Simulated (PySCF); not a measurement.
# C2H2O4: what the fields show

Input file:

```
{"job": {"kind": "nmr", "xc": "PBE0", "basis": "pcSseg-1"}, "charge": 0, "multiplicity": 1}
O      0.953730    -0.476488    -1.396680
C      0.709032    -0.173063    -0.264898
O      1.599198    -0.072948     0.712739
C     -0.696600     0.155732     0.254586
O     -0.947539     0.418176     1.395349
O     -1.579785     0.104544    -0.733170
H      2.462785    -0.288752     0.327843
H     -2.443653     0.316782    -0.346958
```

Run with:

```sh
OMP_NUM_THREADS=1 python probes_run.py task.json out
```

Geometry: PBE0-D3(BJ)/def2-SVP.

These are results of PySCF, PBE0/pcSseg-1, SCF density, gas phase, non-relativistic, not measurements.

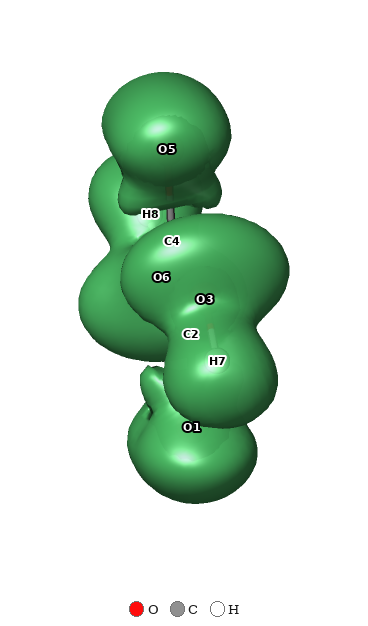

Figure 1. Isosurface of the electron localisation function at 0.75 (green), seen at an oblique angle. Only the valence region is drawn (cores and ρ < 0.01 e/Å³ removed).

Describe the localisation domains.

The ELF exceeds this value in one region between bonded C–C atoms (shared pairs), two regions on O in which the atom's valence shell and bonds are merged and two joined regions spread over several atoms (H, O), in which their bonds and any lone pairs are merged. Profiles from the grid: C–O (1.20 Å): the ELF peaks at about 0.85 between the atoms (a short, multiple covalent bond). C–C (1.53 Å): the ELF peaks at about 1 between the atoms: a covalent bond.

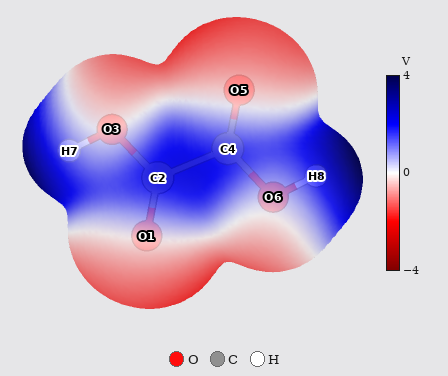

Figure 2. The electrostatic potential painted on the density surface at 0.004 e/bohr³, seen at a tilt; red is negative and blue positive.

Describe the electrostatic potential map.

The most negative region (about −1.7 V) lies over O1 and O5, the most positive (about +3.9 V) over H7 and H8.

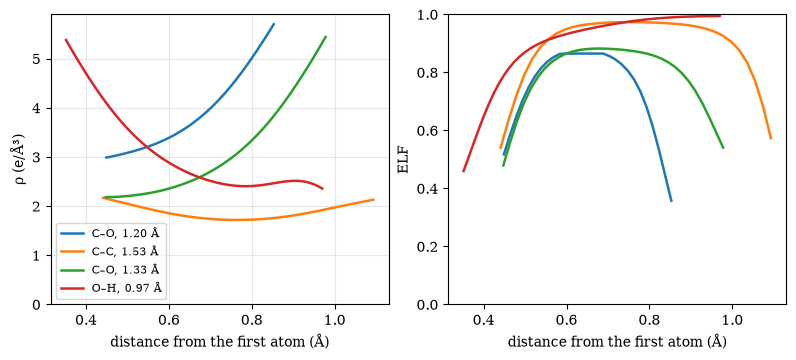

Figure 3. Total electron density and electron localisation function along straight lines between neighbouring atoms. The curves leave out the atomic cores.

What kind of bonding do the profiles show?

C–O (1.20 Å): the density is about 3.4 e/Å³ at the midpoint; the ELF peaks at about 0.85 between the atoms: a short, multiple covalent bond.
C–C (1.53 Å): the density is about 1.7 e/Å³ at the midpoint; the ELF peaks at about 1 between the atoms: localised, covalent bonding.
C–O (1.33 Å): ρ is about 2.5 e/Å³ halfway; the ELF peaks at about 0.90 between the atoms: a polar covalent bond.
O–H (0.97 Å): ρ is about 3.7 e/Å³ halfway; the ELF climbs to about 1 towards the hydrogen, as it does in any bond to H: an ordinary covalent bond to hydrogen.

The PBE0/pcSseg-1 NMR shielding run behind this (8 atoms in its input) took 8.2 s (wall time) on one thread of Arm Neoverse V2, with a peak memory of 0.52 GiB. The host was shared with other jobs.
